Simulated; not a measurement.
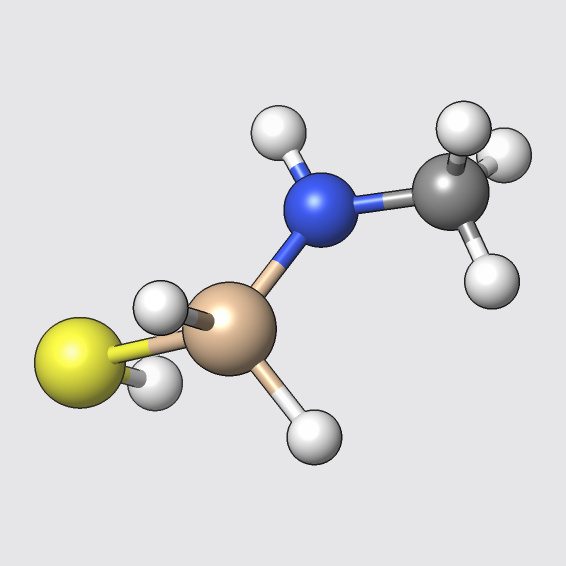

Ball-and-stick drawing of a structure. Every bond is drawn as one stick, whatever its order. Colours: silicon light orange, sulfur yellow, nitrogen blue, carbon grey, hydrogen white.

The geometry was computed by an optimisation with PBE0-D4/def2-TZVP.

**Count the atoms of each element.**

CH₇NSSi, 11 atoms: 1 carbon, 7 hydrogen, 1 nitrogen, 1 sulfur and 1 silicon.

**Give the symmetry (Schoenflies symbol).**

C1.

**How many bonds of each kind are drawn?**

3 C–H, 2 Si–H, 1 S–Si, 1 N–H, 1 C–N, 1 N–Si, 1 S–H. Sticks follow a distance rule.

More results for the same structure follow; atom numbers are the same in all pictures, views and colours differ.

## Shape

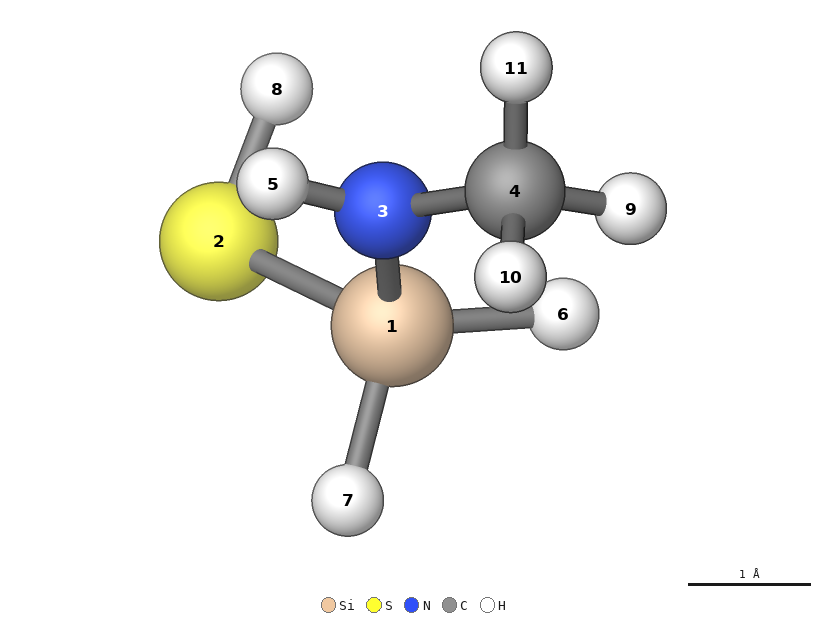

Atoms carry their numbers in the input.

What are the angles S2–Si1–N3, S2–Si1–H6, S2–Si1–H7, N3–Si1–H6, N3–Si1–H7, Si1–S2–H8, Si1–N3–C4, Si1–N3–H5, C4–N3–H5, N3–C4–H9, N3–C4–H10, N3–C4–H11?

```json
{"angle": "S2–Si1–N3", "degrees": "110.2"}
{"angle": "S2–Si1–H6", "degrees": "113.7"}
{"angle": "S2–Si1–H7", "degrees": "101.6"}
{"angle": "N3–Si1–H6", "degrees": "105.7"}
{"angle": "N3–Si1–H7", "degrees": "117.3"}
{"angle": "Si1–S2–H8", "degrees": "94.5"}
{"angle": "Si1–N3–C4", "degrees": "124.7"}
{"angle": "Si1–N3–H5", "degrees": "118.1"}
{"angle": "C4–N3–H5", "degrees": "114.2"}
{"angle": "N3–C4–H9", "degrees": "109.4"}
{"angle": "N3–C4–H10", "degrees": "113.4"}
{"angle": "N3–C4–H11", "degrees": "111.0"}
```

## Dipole moment

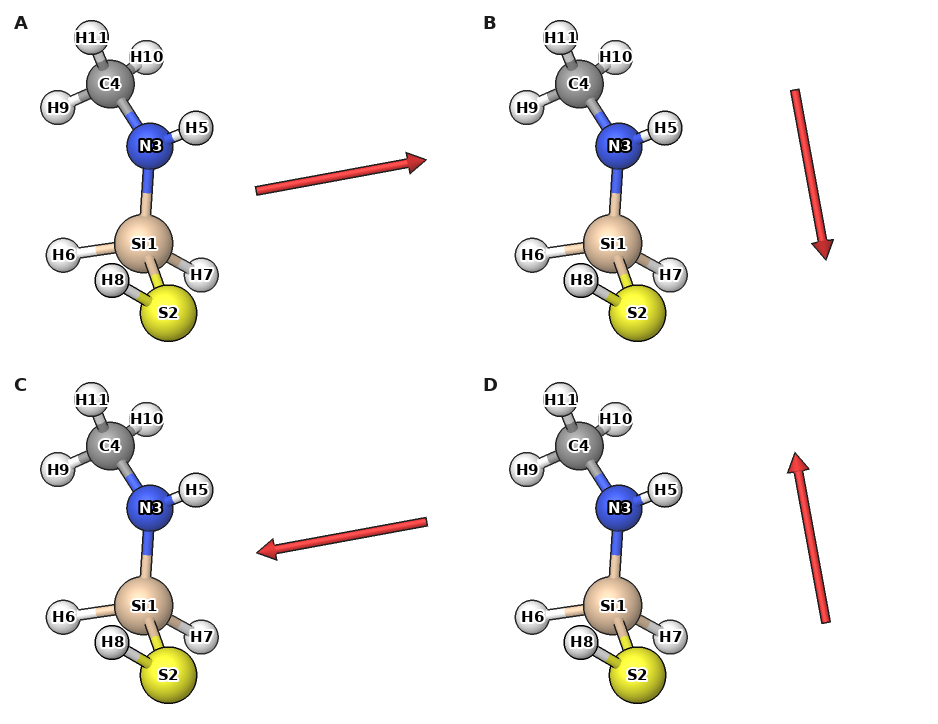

The same molecule four times, each with an arrow. Method: RKS PBE0-D4/def2-TZVP.

**Which arrow points along the dipole moment, from the negative to the positive end?**

D. The dipole moment is 2.16 D; it points from the side of S2 to the side of H11 (the outermost atoms at the two ends).

## Vibrations

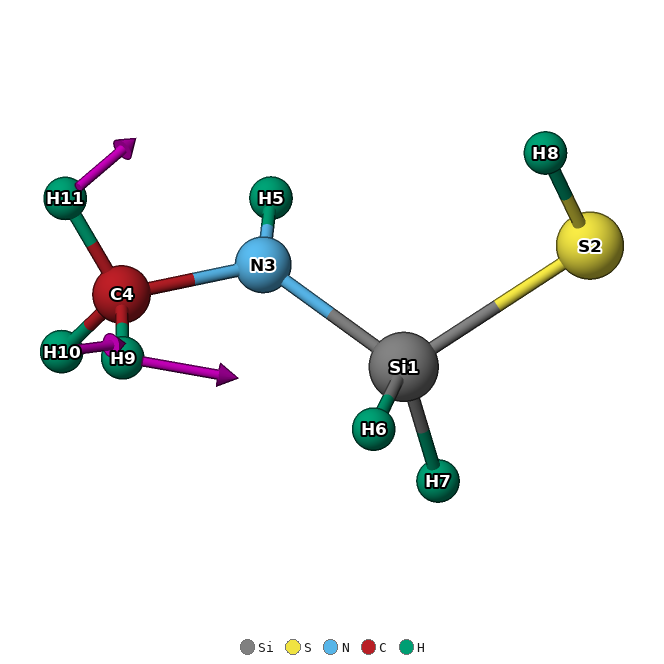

The arrows show one normal mode. Harmonic vibrations computed with RKS PBE0-D4/def2-TZVP at a stationary point of the same level.

**What kind of motion is it?**

Mostly angle bending.

**Estimate its harmonic wavenumber.**

1458 cm⁻¹; it is mode 18 of 27 counted from the lowest.

## Charges

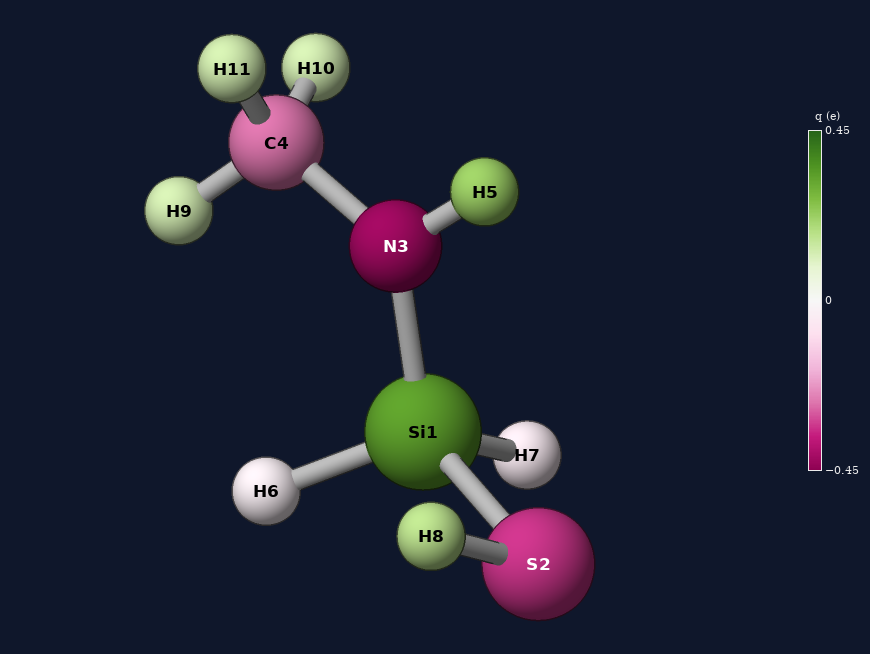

Atoms are coloured by their Mulliken charges. Level of theory: RKS PBE0-D4/def2-TZVP.

List the Mulliken charges.

| atom | value (e) |
| --- | --- |
| Si1 | 0.32 |
| S2 | −0.33 |
| N3 | −0.41 |
| C4 | −0.27 |
| H5 | 0.22 |
| H6 | −0.03 |
| H7 | −0.04 |
| H8 | 0.17 |
| H9 | 0.13 |
| H10 | 0.12 |
| H11 | 0.13 |

Mulliken values depend strongly on the basis set and can even reverse the polarity of a bond.

Wall time of the runs with 11 atoms in the input: PBE0-D4/def2-TZVP, 56 s; PBE0-D4/def2-TZVP vibrational analysis, 1.8 min. They ran on 4 threads of Arm Neoverse V2. Launch command: `dft run in.yaml --threads 4 --pin off --events-out ev --progress --plain --max-ram 9574MiB`. Each time covers all that its run computed. The hosts were shared, and the program was a development build.
